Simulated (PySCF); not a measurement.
Atomic calculation for C²⁺

C²⁺, configuration 1s2 2p2, multiplicity 3. Computed at this level: unrestricted HF, def2-QZVPPD, non-relativistic, point nucleus (PySCF).

## Input file
```python
from pyscf import gto, scf, dft, mp, cc
import basis_set_exchange as bse
mol = gto.M(atom="C 0 0 0", charge=2, spin=2, symmetry="D2h",
            basis=gto.basis.parse(bse.get_basis("def2-QZVPPD", elements=["C"], fmt="nwchem")))
mf = scf.UHF(mol)
mf.irrep_nelec = {'Ag': (1, 1), 'B1u': (1, 0), 'B2u': (1, 0)}
mf.kernel()
```

The script is an equivalent of what the driver set up; the driver started from orbitals of its own, so the log can be shorter than this script's would be, and it computed the properties (radii, ⟨L²⟩, response) afterwards. It held the occupations shell by shell, which the script's counts by irreducible representation don't always enforce.

## Output (extracts)
```
damping factor = 0
level_shift factor = 0
DIIS = <class 'pyscf.scf.diis.CDIIS'>
diis_start_cycle = 1
diis_space = 10
diis_damp = 0
SCF conv_tol = 1e-09
SCF conv_tol_grad = None
number electrons alpha = 3  beta = 1
cycle= 1 E= -35.8434298236878  delta_E= -8.57e-05  |g|= 0.00254  |ddm|= 0.00219
cycle= 2 E= -35.8434302680953  delta_E= -4.44e-07  |g|= 0.000193  |ddm|= 0.000174
cycle= 3 E= -35.8434302710912  delta_E= -3e-09  |g|= 6.21e-06  |ddm|= 2.37e-05
cycle= 4 E= -35.8434302711056  delta_E= -1.44e-11  |g|= 4.62e-07  |ddm|= 3.78e-06
converged SCF energy = -35.8434302711056  <S^2> = 2.0000876  2S+1 = 3.0000584
```

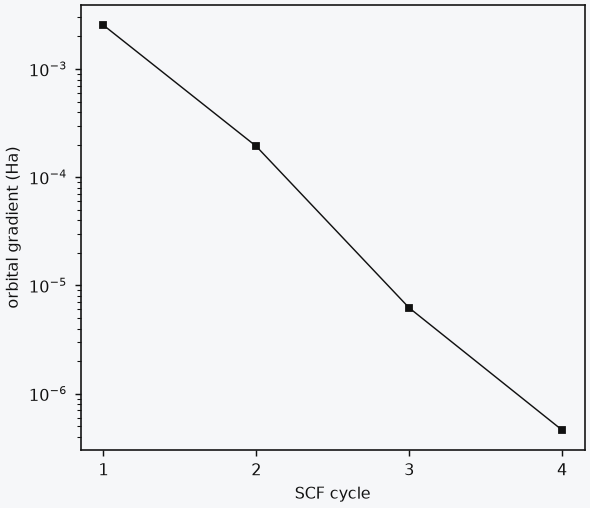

Fig. 1: Convergence: orbital gradient against the SCF cycle. The residual falls at every step. It goes from 0.0025 to 4.6×10⁻⁷ in 4 steps.

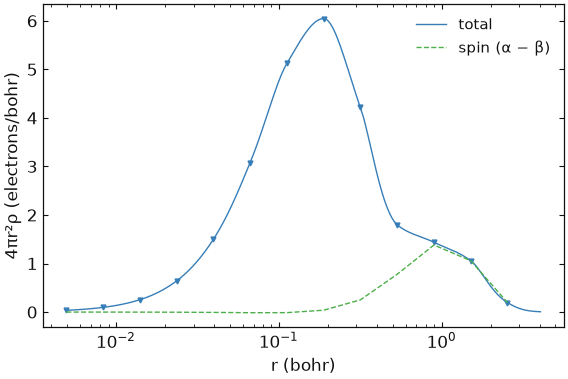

Fig. 2: Spherically averaged radial density 4πr²ρ of the mean field and its spin part; markers are the stored points, which are sparse, and the line is a monotone interpolation between them. The largest stored value is 6.05 electrons/bohr at r = 0.19 bohr. Root-mean-square radii of the shells: 1s 0.312, 2p 1.46 bohr.

## Results in brief

- outcome: converged
- total energy: −35.843430 hartree
- kinetic energy: 35.846785 hartree
- −E/T (1 by the virial theorem at the basis-set limit): 0.9999
- ⟨S²⟩: 2.000
- ⟨L²⟩: 2.00
- SCF iterations: 4
- hardware: 1 CPU thread, shared host
- CPU time: 2.1 s (integrals apart)

## Remarks

This is not the ground configuration of the species. Limits: unstable response matrix: no polarizability.
